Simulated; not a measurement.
**Li on W(100): change of the work function**

How does Li on the hollow site change the work function of W(100) as the layer fills?

Program: an electronic-structure code. Level of theory: plane-wave DFT, PBE, built-in PAW. Results are calculated unless marked as measured.

## (1) The structure

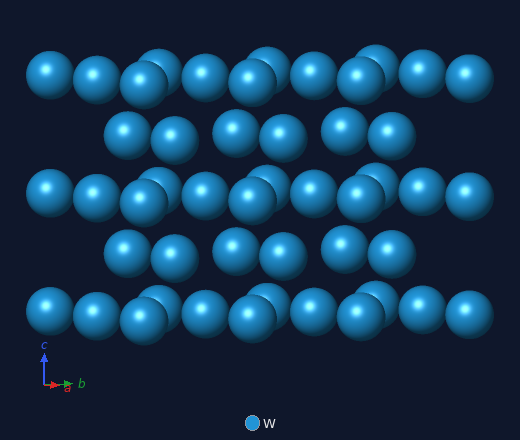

Start, viewed from the side, with the c axis up; tungsten blue. 2×3×1 cells are drawn. Some periodic images of atoms are drawn too.

The cell holds 5 atoms: 5 W. Its edges and angles: a = 3.160 Å, b = 3.160 Å, c = 24.320 Å, α = 90.0°, β = 90.0°, γ = 90.0°. Vacuum lies along c.

## (2) The clean slab

The bare slab comes first, as the zero from which every change is counted. The two lowest layers are held at bulk places and the upper ones relax. The dipole correction removes the false field that a one-sided slab makes across the periodic vacuum, so each face gets a flat vacuum level of its own.

Contents of input.yaml:

```yaml
crystal:
  lattice:
    - [3.16, 0.0, 0.0]
    - [0.0, 3.16, 0.0]
    - [0.0, 0.0, 24.32]
  atoms:
    - { symbol: W, position: [0.0, 0.0, 0.3700657895] }
    - { symbol: W, position: [0.5, 0.5, 0.4350328947] }
    - { symbol: W, position: [0.0, 0.0, 0.5] }
    - { symbol: W, position: [0.5, 0.5, 0.5649671053] }
    - { symbol: W, position: [0.0, 0.0, 0.6299342105] }
kpoints:
  mp_grid: { grid: [12, 12, 1] }
hamiltonian:
  xc: pbe
scf:
  occupations: { method: fermi_dirac, width: 0.1 }
  convergence: { dr2_threshold: 1.0e-08 }
efield:
  axis: 3
  dipole_correction: true
  ramp_position: 0.97
  ramp_width: 0.06
relax:
  f_tol: 0.02
  max_steps: 60
  constraints: [{ sites: [0, 1] }]
output:
  write_potential: true
  write_density: true
  volumetric_format: npy
```

The run is started by

```sh
> dft run input.yaml --threads 4 --pin off --max-ram 6144MiB --backend cpu --events-out ev --progress --plain --runs-dir out
```

Numbers of over 12 decimals in the logs are rounded to 6 here.

Log:

```text
Engine: dft, x86_64-unknown-linux-gnu
Pseudopotentials: kind: paw
Pseudopotential: W, paw, valence charge 14, recommended cutoff 420 eV (normal), W.paw
Functional definition: PBE
  parameter kappa = 0.804
  parameter beta = 0.066725
  exchange = pbe_x(kappa = kappa, mu = beta*pi^2/3)
  correlation = pbe_c(beta = beta)
Crystal: 5 atoms, lattice volume = 242.850 Å³
Basis set: ecut = 420 eV, 4785 PW (Γ), exchange–correlation on 48×48×360 points (8 copies of the dense FFT grid, shifted against one another)
Bands: 42, of which v1, the nominal top of the filled ones, is band 35 counted from 1 (34 counted from 0)
Symmetry: 8 space group operations
k-points: 28 of 144
Non-local potential: W, projectors of the file, l = 0: 3, l = 1: 2, l = 2: 2, l = 3: 1
PAW form: soft (Blöchl's): semilocal exchange-correlation on the pseudo side does not see the compensation charge
PAW one-centre angular grid: W, 590 points (default); XC on 64 Gauss nodes
Initial density: superposition of atomic densities (neutral atoms: chi_scale 0, normalization atom), corrected by the library's trained network
Initial wavefunctions: pseudopotential atomic-orbital guess
Functional: x = pbe(κ = 0.804, μ = 0.219515), c = pbe(β = 0.066725)
SCF iter   1: F=—  HF=-51918.951096 eV  |F-HF|=—  |Δ(HF+E_count)|=         —  Δρ=5.95e-3  dr2=2.55e-1  ethr=1.77e-3  p=0.000 e·Å  D=1.75e-13 V/Å  ΔV_dip=-0.00 eV  dr2_dipole=1.36e-7  V_vac-E_F(+/−)=4.35/4.35 eV  ⟨swp⟩=8.6  Hψ=5700  notcnv=0
efield: sawtooth ramp at fractional position 0.9700 (set: `efield.ramp_position`, or a place that a band, a saddle search or an elastic batch's reference lends), width 0.0600; the density the first Hamiltonian is built on has a dipole p = 0.000 e·Å; the dipole correction subtracts the counter field D = 1.75e-13 V/Å, which shifts the + side's vacuum level by -0.00 eV against the − side's; the planar-averaged density in the ramp window peaks in size at 1.3e-5 e/Å³
preconditioner: auto → LDOS  [metal: Δε(μ)=0.012 eV  Ē_g=4.218 eV  σ=0.100 eV  W_gap=0.03  n_scr=44 (ndim 8)  ℏωp=13.1 eV  f_vac=0.578  D(μ)=6.08/eV (n_scr^D=36)  β→1.0]
SCF iter   2: F=—  HF=-51918.934205 eV  |F-HF|=—  |Δ(HF+E_count)|=   1.69e-2  Δρ=4.40e-3  dr2=1.09e-1  ethr=3.64e-4  p=0.000 e·Å  D=4.17e-6 V/Å  ΔV_dip=-0.00 eV  dr2_dipole=3.08e-7  V_vac-E_F(+/−)=4.26/4.26 eV  ⟨swp⟩=2.3  Hψ=2028  notcnv=0
SCF iter   3: F=—  HF=-51918.923000 eV  |F-HF|=—  |Δ(HF+E_count)|=   1.12e-2  Δρ=1.09e-3  dr2=7.42e-3  ethr=1.56e-4  p=0.000 e·Å  D=2.29e-6 V/Å  ΔV_dip=-0.00 eV  dr2_dipole=1.80e-8  V_vac-E_F(+/−)=4.26/4.26 eV  ⟨swp⟩=2.0  Hψ=1782  notcnv=0
SCF iter   4: F=—  HF=-51918.923163 eV  |F-HF|=—  |Δ(HF+E_count)|=   1.63e-4  Δρ=3.17e-4  dr2=3.30e-4  ethr=1.06e-5  p=0.000 e·Å  D=1.72e-6 V/Å  ΔV_dip=-0.00 eV  dr2_dipole=1.10e-9  V_vac-E_F(+/−)=4.24/4.24 eV  ⟨swp⟩=2.3  Hψ=1596  notcnv=0
SCF iter   5: F=—  HF=-51918.923250 eV  |F-HF|=—  |Δ(HF+E_count)|=   8.72e-5  Δρ=1.24e-4  dr2=3.15e-5  ethr=4.72e-7  p=0.000 e·Å  D=1.00e-6 V/Å  ΔV_dip=-0.00 eV  dr2_dipole=1.10e-10  V_vac-E_F(+/−)=4.23/4.23 eV  ⟨swp⟩=3.1  Hψ=2006  notcnv=0
SCF iter   6: F=—  HF=-51918.923288 eV  |F-HF|=—  |Δ(HF+E_count)|=   3.79e-5  Δρ=4.16e-5  dr2=4.77e-6  ethr=4.50e-8  p=0.000 e·Å  D=2.04e-7 V/Å  ΔV_dip=-0.00 eV  dr2_dipole=2.62e-12  V_vac-E_F(+/−)=4.23/4.23 eV  ⟨swp⟩=2.6  Hψ=2048  notcnv=0
SCF iter   7: F=—  HF=-51918.923579 eV  |F-HF|=—  |Δ(HF+E_count)|=   2.92e-4  Δρ=1.09e-5  dr2=2.41e-7  ethr=6.81e-9  p=0.000 e·Å  D=5.52e-8 V/Å  ΔV_dip=-0.00 eV  dr2_dipole=5.97e-12  V_vac-E_F(+/−)=4.23/4.23 eV  ⟨swp⟩=3.0  Hψ=2272  notcnv=0
SCF iter   8: F=—  HF=-51918.923580 eV  |F-HF|=—  |Δ(HF+E_count)|=   8.24e-7  Δρ=2.94e-6  dr2=3.53e-8  ethr=3.45e-10  p=0.000 e·Å  D=1.23e-9 V/Å  ΔV_dip=-0.00 eV  dr2_dipole=2.46e-13  V_vac-E_F(+/−)=4.23/4.23 eV  ⟨swp⟩=3.1  Hψ=2338  notcnv=0
SCF iter   9: F=-51918.923580 eV  HF=-51918.923580 eV  |F-HF|=8.21e-9  |Δ(HF+E_count)|=   5.96e-8  Δρ=8.66e-7  dr2=5.36e-9  ethr=1.43e-11  p=-0.000 e·Å  D=-1.94e-8 V/Å  ΔV_dip=0.00 eV  dr2_dipole=1.36e-12  V_vac-E_F(+/−)=4.23/4.23 eV  ⟨swp⟩=11.4  Hψ=9033  notcnv=0
SCF 1 converged in 9 iterations: F = -51918.923580 eV  dr2 = 5.36e-9
  greatest PAW one-centre occupation: 1.000 electrons in one spin orbital (limit 2), on the W atom at site 0 (counted from 0), in its partial waves of l = 0
relax step   1: F+E_penalty+E_count = -51918.92358024 eV  Δ(F+E_penalty+E_count) = +0.000e0 eV  max|allowed force component| = 1.592e0 eV/Å  Δτ_max = 0.0000 Å  (9 SCF iters, accepted)
Initial density: handed on by an earlier stage of this run
Initial wavefunctions: those handed on with the density
SCF iter   1: F=—  HF=-51918.860676 eV  |F-HF|=—  |Δ(HF+E_count)|=         —  Δρ=1.54e-2  dr2=6.16e0  ethr=3.10e-3  p=-0.000 e·Å  D=-1.58e-7 V/Å  ΔV_dip=0.00 eV  dr2_dipole=1.87e0  V_vac-E_F(+/−)=4.30/4.30 eV  ⟨swp⟩=6.5  Hψ=3751  notcnv=0
efield: sawtooth ramp at fractional position 0.9700 (set: `efield.ramp_position`, or a place that a band, a saddle search or an elastic batch's reference lends), width 0.0600; the density the first Hamiltonian is built on has a dipole p = -0.000 e·Å; the dipole correction subtracts the counter field D = -1.58e-7 V/Å, which shifts the + side's vacuum level by +0.00 eV against the − side's; the planar-averaged density in the ramp window peaks in size at 1.5e-6 e/Å³
preconditioner: auto → LDOS  [metal: Δε(μ)=0.006 eV  Ē_g=4.379 eV  σ=0.100 eV  W_gap=0.01  n_scr=44 (ndim 8)  ℏωp=13.1 eV  f_vac=0.587  D(μ)=5.24/eV (n_scr^D=14)  β→1.0]
SCF iter   2: F=—  HF=-51918.713987 eV  |F-HF|=—  |Δ(HF+E_count)|=   1.47e-1  Δρ=5.16e-3  dr2=4.47e-1  ethr=3.10e-3  p=0.010 e·Å  D=7.11e-3 V/Å  ΔV_dip=-0.17 eV  dr2_dipole=4.53e-2  V_vac-E_F(+/−)=4.02/4.20 eV  ⟨swp⟩=2.5  Hψ=1825  notcnv=0
SCF iter   3: F=—  HF=-51918.691291 eV  |F-HF|=—  |Δ(HF+E_count)|=   2.27e-2  Δρ=2.17e-3  dr2=7.74e-2  ethr=6.38e-4  p=0.001 e·Å  D=9.34e-4 V/Å  ΔV_dip=-0.02 eV  dr2_dipole=4.37e-3  V_vac-E_F(+/−)=4.21/4.23 eV  ⟨swp⟩=2.5  Hψ=1825  notcnv=0
SCF iter   4: F=—  HF=-51918.684661 eV  |F-HF|=—  |Δ(HF+E_count)|=   6.63e-3  Δρ=4.62e-4  dr2=2.96e-3  ethr=1.11e-4  p=0.004 e·Å  D=2.87e-3 V/Å  ΔV_dip=-0.07 eV  dr2_dipole=7.96e-4  V_vac-E_F(+/−)=4.16/4.23 eV  ⟨swp⟩=2.2  Hψ=1741  notcnv=0
SCF iter   5: F=—  HF=-51918.684364 eV  |F-HF|=—  |Δ(HF+E_count)|=   2.97e-4  Δρ=1.49e-4  dr2=1.60e-4  ethr=4.23e-6  p=0.004 e·Å  D=3.15e-3 V/Å  ΔV_dip=-0.08 eV  dr2_dipole=3.00e-6  V_vac-E_F(+/−)=4.15/4.23 eV  ⟨swp⟩=2.4  Hψ=1933  notcnv=0
[...]
SCF iter   5: F=—  HF=-51919.034444 eV  |F-HF|=—  |Δ(HF+E_count)|=   9.55e-5  Δρ=1.12e-4  dr2=5.69e-5  ethr=4.38e-7  p=0.007 e·Å  D=5.15e-3 V/Å  ΔV_dip=-0.13 eV  dr2_dipole=1.35e-6  V_vac-E_F(+/−)=4.13/4.25 eV  ⟨swp⟩=3.0  Hψ=2336  notcnv=0
SCF iter   6: F=—  HF=-51919.034436 eV  |F-HF|=—  |Δ(HF+E_count)|=   8.51e-6  Δρ=3.86e-5  dr2=9.60e-6  ethr=8.13e-8  p=0.007 e·Å  D=5.01e-3 V/Å  ΔV_dip=-0.12 eV  dr2_dipole=2.38e-6  V_vac-E_F(+/−)=4.13/4.25 eV  ⟨swp⟩=2.0  Hψ=1754  notcnv=0
SCF iter   7: F=—  HF=-51919.034732 eV  |F-HF|=—  |Δ(HF+E_count)|=   2.97e-4  Δρ=1.68e-5  dr2=1.14e-6  ethr=1.37e-8  p=0.006 e·Å  D=4.83e-3 V/Å  ΔV_dip=-0.12 eV  dr2_dipole=2.79e-7  V_vac-E_F(+/−)=4.13/4.25 eV  ⟨swp⟩=2.3  Hψ=1674  notcnv=0
SCF iter   8: F=—  HF=-51919.034732 eV  |F-HF|=—  |Δ(HF+E_count)|=   3.20e-7  Δρ=6.21e-6  dr2=1.03e-7  ethr=1.62e-9  p=0.006 e·Å  D=4.79e-3 V/Å  ΔV_dip=-0.12 eV  dr2_dipole=1.64e-10  V_vac-E_F(+/−)=4.13/4.25 eV  ⟨swp⟩=2.5  Hψ=1992  notcnv=0
SCF iter   9: F=—  HF=-51919.034733 eV  |F-HF|=—  |Δ(HF+E_count)|=   1.32e-7  Δρ=2.56e-6  dr2=3.69e-8  ethr=1.43e-11  p=0.006 e·Å  D=4.77e-3 V/Å  ΔV_dip=-0.12 eV  dr2_dipole=6.28e-10  V_vac-E_F(+/−)=4.13/4.25 eV  ⟨swp⟩=12.2  Hψ=9834  notcnv=0
SCF iter  10: F=-51919.034733 eV  HF=-51919.034733 eV  |F-HF|=8.20e-9  |Δ(HF+E_count)|=   8.29e-9  Δρ=7.82e-7  dr2=2.92e-9  ethr=1.43e-11  p=0.006 e·Å  D=4.77e-3 V/Å  ΔV_dip=-0.12 eV  dr2_dipole=2.49e-11  V_vac-E_F(+/−)=4.13/4.25 eV  ⟨swp⟩=9.2  Hψ=8754  notcnv=0
SCF 3 converged in 10 iterations: F = -51919.034733 eV  dr2 = 2.92e-9
relax step   3: F+E_penalty+E_count = -51919.03473260 eV  Δ(F+E_penalty+E_count) = -1.112e-1 eV  max|allowed force component| = 2.016e-1 eV/Å  Δτ_max = 0.0990 Å  (10 SCF iters, accepted)
SCF iter   1: F=—  HF=-51919.036585 eV  |F-HF|=—  |Δ(HF+E_count)|=         —  Δρ=7.31e-4  dr2=7.74e-3  ethr=3.62e-4  p=0.006 e·Å  D=4.77e-3 V/Å  ΔV_dip=-0.12 eV  dr2_dipole=1.41e-3  V_vac-E_F(+/−)=4.13/4.25 eV  ⟨swp⟩=1.9  Hψ=1723  notcnv=0
efield: sawtooth ramp at fractional position 0.9700 (set: `efield.ramp_position`, or a place that a band, a saddle search or an elastic batch's reference lends), width 0.0600; the density the first Hamiltonian is built on has a dipole p = 0.006 e·Å; the dipole correction subtracts the counter field D = 4.77e-3 V/Å, which shifts the + side's vacuum level by -0.12 eV against the − side's; the planar-averaged density in the ramp window peaks in size at 2.1e-6 e/Å³
preconditioner: auto → LDOS  [metal: Δε(μ)=0.017 eV  Ē_g=4.256 eV  σ=0.100 eV  W_gap=0.04  n_scr=44 (ndim 8)  ℏωp=13.1 eV  f_vac=0.581  D(μ)=6.09/eV (n_scr^D=36)  β→1.0]
SCF iter   2: F=—  HF=-51919.036460 eV  |F-HF|=—  |Δ(HF+E_count)|=   1.25e-4  Δρ=4.41e-4  dr2=2.28e-3  ethr=1.11e-5  p=0.006 e·Å  D=4.44e-3 V/Å  ΔV_dip=-0.11 eV  dr2_dipole=2.62e-5  V_vac-E_F(+/−)=4.14/4.25 eV  ⟨swp⟩=2.0  Hψ=1771  notcnv=0
SCF iter   3: F=—  HF=-51919.036277 eV  |F-HF|=—  |Δ(HF+E_count)|=   1.83e-4  Δρ=1.27e-4  dr2=1.73e-4  ethr=3.26e-6  p=0.006 e·Å  D=4.65e-3 V/Å  ΔV_dip=-0.11 eV  dr2_dipole=2.40e-8  V_vac-E_F(+/−)=4.14/4.25 eV  ⟨swp⟩=2.1  Hψ=1634  notcnv=0
SCF iter   4: F=—  HF=-51919.036254 eV  |F-HF|=—  |Δ(HF+E_count)|=   2.39e-5  Δρ=2.81e-5  dr2=2.75e-6  ethr=2.47e-7  p=0.006 e·Å  D=4.59e-3 V/Å  ΔV_dip=-0.11 eV  dr2_dipole=2.07e-8  V_vac-E_F(+/−)=4.14/4.25 eV  ⟨swp⟩=3.1  Hψ=1951  notcnv=0
SCF iter   5: F=—  HF=-51919.036537 eV  |F-HF|=—  |Δ(HF+E_count)|=   2.84e-4  Δρ=1.20e-5  dr2=5.50e-7  ethr=3.93e-9  p=0.006 e·Å  D=4.56e-3 V/Å  ΔV_dip=-0.11 eV  dr2_dipole=7.34e-9  V_vac-E_F(+/−)=4.14/4.25 eV  ⟨swp⟩=2.9  Hψ=2275  notcnv=0
SCF iter   6: F=—  HF=-51919.036538 eV  |F-HF|=—  |Δ(HF+E_count)|=   4.48e-7  Δρ=5.05e-6  dr2=1.34e-7  ethr=7.86e-10  p=0.006 e·Å  D=4.56e-3 V/Å  ΔV_dip=-0.11 eV  dr2_dipole=2.26e-9  V_vac-E_F(+/−)=4.14/4.25 eV  ⟨swp⟩=2.3  Hψ=1807  notcnv=0
SCF iter   7: F=—  HF=-51919.036538 eV  |F-HF|=—  |Δ(HF+E_count)|=   1.56e-7  Δρ=1.70e-6  dr2=1.87e-8  ethr=1.91e-10  p=0.006 e·Å  D=4.56e-3 V/Å  ΔV_dip=-0.11 eV  dr2_dipole=2.65e-10  V_vac-E_F(+/−)=4.14/4.25 eV  ⟨swp⟩=2.4  Hψ=1681  notcnv=0
SCF iter   8: F=-51919.036538 eV  HF=-51919.036538 eV  |F-HF|=8.22e-10  |Δ(HF+E_count)|=   2.06e-8  Δρ=2.86e-7  dr2=4.82e-10  ethr=1.43e-11  p=0.006 e·Å  D=4.56e-3 V/Å  ΔV_dip=-0.11 eV  dr2_dipole=4.91e-11  V_vac-E_F(+/−)=4.14/4.25 eV  ⟨swp⟩=11.2  Hψ=8810  notcnv=0
SCF 4 converged in 8 iterations: F = -51919.036538 eV  dr2 = 4.82e-10
relax step   4: F+E_penalty+E_count = -51919.03653794 eV  Δ(F+E_penalty+E_count) = -1.805e-3 eV  max|allowed force component| = 1.013e-2 eV/Å  Δτ_max = 0.0132 Å  (8 SCF iters, accepted)
NSCF: frozen V_eff on 28 k-points
the band table was solved once a step of the walk had ended and its energy, with any forces and stress, was formed, with the checks that follow a solve (5699 applications of the Hamiltonian). They found nothing against the state; the energy, forces and stress were not computed again (output.eigenvalues in the input reference)
WARN: The output density's exchange-correlation potential varies sharply where the density is thin. Do not read a vacuum level from v_tot or v_xc, or from such a field of the output density. On a cell that repeats whose density bears no net charge and no dipole along the vacuum's axis use v_es (v_loc + v_h of the components); under efield.dipole_correction with no amplitude use v_es + v_field, which holds any externa [...]
SCF converged after 8 iterations
Free energy (F): -51919.036538 eV
Harris-Foulkes:  -51919.036538 eV  (|F-HF|=8.22e-10)
Internal energy: -51918.841452 eV  (E = F + TS)
E sigma→0 (E₀):  -51918.938995 eV
Entropy (-TS):   -0.195086 eV (-39.017 meV/atom)
Fermi energy:    4.625999 eV
Dipole field:    D = 0.004553 V/Å  (p = 0.006111 e·Å, saw-weighted, corrected)
Work function:   Φ+ = 4.1402 eV   Φ− = 4.2509 eV
Levels:          The Fermi level and band energies are counted from a zero that moves with the ramp; work functions are not
--- Per-component energies (eV) ---
  E_band       = -1645.874116
  E_kinetic    = 2239.392052
  E_local      = -86026.431522  (includes V_loc(G=0)·N_el)
  E_nonlocal   = 8.030762
  E_hartree    = 41971.393688
  E_xc         = -1327.462600
  E_vxc        = -1184.410985  (∫ρ·V_xc dr)
  E_paw        = -42812.968297  (= ΣΔE_a)
  E_vpaw       = -625.239658  (= ΣTr[D̂ρ^β])
  E_aug_tail   = -0.000292  (compensation charges beyond the density's cutoff)
  E_efield     = 0.000014  (sawtooth field / dipole correction)
  E_vefield    = 0.001484  (∫n·V_field dr)
  E_ewald      = 34029.204743
  E_smearing   = -0.195086  (= −TS)
  E_closure    = -0.000000  (closes the sum)
  Σ components = -51919.036538   (vs F -51919.036538, Δ=0.00e0)
--- Forces (eV/Å), atoms counted from 1 ---
  atom   1  W      0.00000000    -0.00000000     1.17619821
  atom   2  W     -0.00000000     0.00000000    -1.16365804
  atom   3  W      0.00000000     0.00000000     0.00643864
  atom   4  W     -0.00000000    -0.00000000    -0.00883332
  atom   5  W     -0.00000000     0.00000000    -0.01013388
  max |Σ_I F_I| component: 1.16e-5 eV/Å
--- Band table (eV; the first three rows and the last of 28) ---
  k-point 0: bands = [... 31 lower, 3.9668, 3.9668, 4.2629, 4.3964, 4.5526, 4.7209, 4.7256, 4.7256, ... 3 higher]
  k-point 1: bands = [... 31 lower, 3.9951, 4.0760, 4.0848, 4.3099, 4.4402, 4.6657, 5.2346, 5.2855, ... 3 higher]
  k-point 2: bands = [... 31 lower, 3.8308, 3.8974, 3.9275, 4.0569, 4.7980, 5.0730, 5.4757, 5.6383, ... 3 higher]
  k-point 27: bands = [... 31 lower, 3.6812, 3.6812, 6.3929, 6.3929, 6.4506, 6.5904, 7.0051, 7.0051, ... 3 higher]
--- Relaxed structure (4 steps of the walk, 3 accepted, 0 SCFs on fresh bases) ---
  F+E_penalty+E_count = -51919.03653794 eV   max|allowed force component| = 1.013e-2 eV/Å
  atoms:
    - { symbol: W, position: [0.0, 0.0, 0.3700657895] }
    - { symbol: W, position: [0.500000, 0.500000, 0.435033] }
    - { symbol: W, position: [0, 0, 0.499966] }
    - { symbol: W, position: [0.500000, 0.500000, 0.567590] }
    - { symbol: W, position: [-5.27492653812538e-18, 0, 0.626407] }
```

It took 15 s on 4 threads of AMD EPYC 9R14 (Zen 4), shared host; peak memory 0.69 GiB; 56 s of CPU time.

Step by step:

```csv
step,energy less that of the first step (eV),largest force component (eV/Å)
1,0.0000,1.5923
2,0.2389,2.9711
3,-0.1112,0.2016
4,-0.1130,0.0101
```

Relaxation step 2 was tried and not accepted.

The run keeps the 8 symmetry operations that it works with, so distortions that break them were not tested.

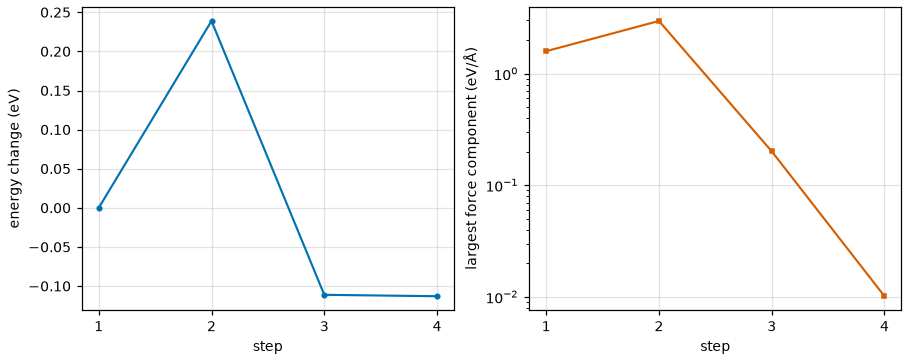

Energy and largest force along the relaxation.

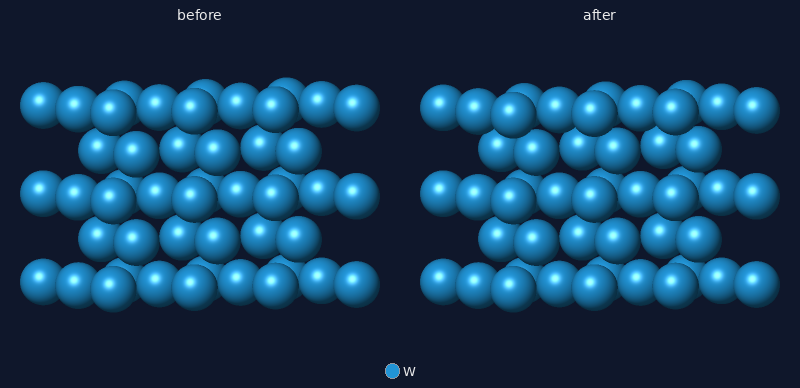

Before and after, at one scale.

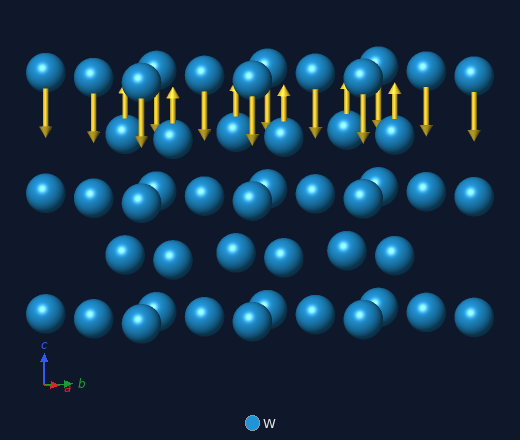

Displacements in the relaxation, exaggerated; the longest in the cell stands for 0.09 Å. 2×3×1 cells are drawn. Some periodic images of atoms are drawn too.

The atoms that moved most (Å):

```csv
atom,dx,dy,dz,length
W5,0.000,0.000,-0.086,0.086
W4,0.000,0.000,0.064,0.064
```

This step gave:

| Quantity | Value |
| --- | --- |
| energy at zero smearing | -51918.9390 eV |
| work function, upper face | 4.140 eV |
| work function, lower face | 4.251 eV |
| dipole along the normal | 0.006111 e·Å |
| step between the vacuum levels | -0.1107 eV |

Running mean over 1.58 Å of the planar mean; the ramp of the sawtooth is left out. The electron's electrostatic potential energy less the Fermi level by z:

```csv
z (Å),electron's electrostatic potential energy less the Fermi level (eV)
3,4.25
4,4.25
5,4.24
6,4.16
7,3.41
8,-2.58
9,-11.3
10,-12.4
11,-12.6
12,-12.6
13,-12.0
14,-13.4
15,-13.0
16,-5.21
17,2.77
18,3.99
19,4.12
20,4.14
21,4.14
```

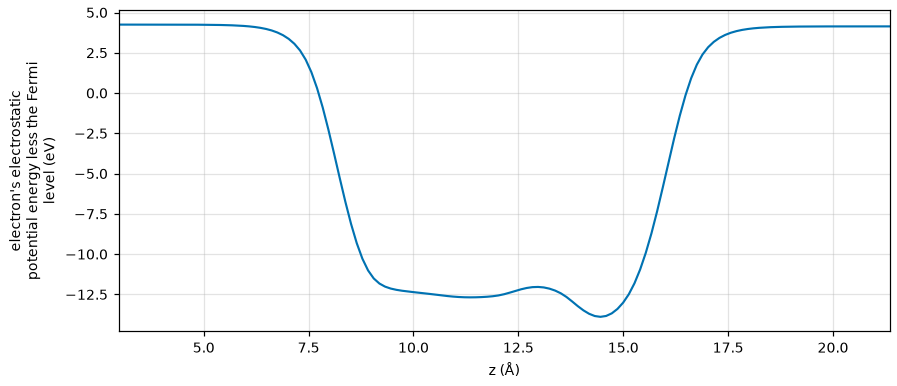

Electron's electrostatic potential energy less the Fermi level, plotted against z.

The relaxation took 4 steps and lowered the energy by 0.11 eV; the largest force on the free atoms ends at 0.010 eV/Å.

The work function of the upper face is 4.14 eV.

(Continued in part 2 of 3.)

[Logs are printed without paths, hosts, clocks, repeated set-up lines and the standing remarks that a program may print on its own settings, such as how far it seeks lower states.]

[Hosts, paths, dates, database ids (printed as entryN), source tags and the programs' standing remarks are cut or masked in the printed files.]

[Maps of the electrostatic potential energy from the program leave out the sawtooth potential of an applied field or a dipole correction, so their vacuum need not be flat; planar profiles and work functions include it.]
